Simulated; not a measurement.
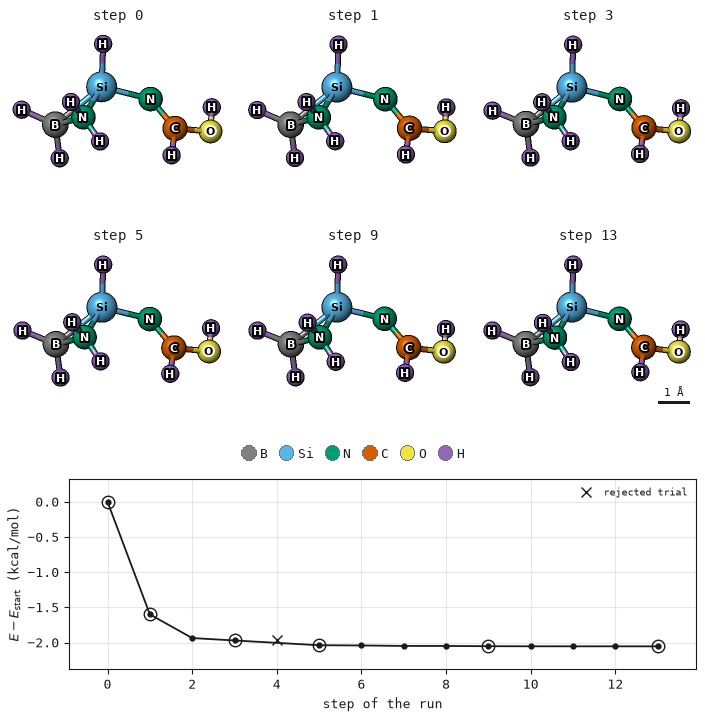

Frames of a relaxation of CH₇BN₂OSi, marked on the history of the run. A ball-and-stick model, seen at a tilt.

The start comes from PBE-D4/def2-SVP.

Computed with RKS PBE0-D4/def2-TZVP. Settings: force threshold 0.005 eV/Å; at most 150 steps.

### Describe the path.

Over 12 accepted moves (13 points after the start) the energy falls by 2.05 kcal/mol. Largest force component: 0.87 eV/Å at the start, 0.0043 eV/Å at the end. The line search rejected the trial step at point 4 of the run, counted from 0. The largest move after the best rigid fit is that of an H atom, 0.14 Å. By element the largest moves are H 0.14 Å, O 0.07 Å, C 0.06 Å, N 0.06 Å, B 0.04 Å, Si 0.04 Å. Near-neighbour distances that change, for instance: N–Si 1.945 → 1.878 Å, B–Si 1.986 → 1.953 Å, C–H 1.115 → 1.095 Å, N–Si 1.729 → 1.709 Å. Among the angles between lasting bonds that change: Si–N–C 137.8° → 134.8°, Si–B–H 117.1° → 119.5°. From step 0 to 1: an H atom moves most (0.03 Å), energy −1.60 kcal/mol. From step 1 to 3: the B atom moves most (0.04 Å), energy −0.37 kcal/mol. From step 3 to 5: an H atom moves most (0.02 Å), energy −0.07 kcal/mol. From step 5 to 9: an H atom moves most (0.05 Å), energy −0.01 kcal/mol. From step 9 to 13: an H atom moves most (0.03 Å), energy 0.00 kcal/mol.

```tsv
step	E − E(0), kcal/mol	largest force component, eV/Å	note
0	0.00	0.8653	
1	-1.60	0.3098	
2	-1.94	0.1325	
3	-1.97	0.1289	
4	-1.97	0.2688	rejected
5	-2.04	0.0283	
6	-2.04	0.0432	
7	-2.05	0.0174	
8	-2.05	0.0210	
9	-2.05	0.0073	
10	-2.05	0.0081	
11	-2.05	0.0088	
12	-2.05	0.0110	
13	-2.05	0.0043
```

Time and hardware: the PBE0-D4/def2-TZVP relaxation behind this (13 atoms in its input) took 75 s of wall time on 4 threads of Arm Neoverse V1. Launch command: `dft run in.yaml --threads 4 --pin off --events-out ev --progress --plain --max-ram 10444MiB`. The host was shared, and the program was a development build.
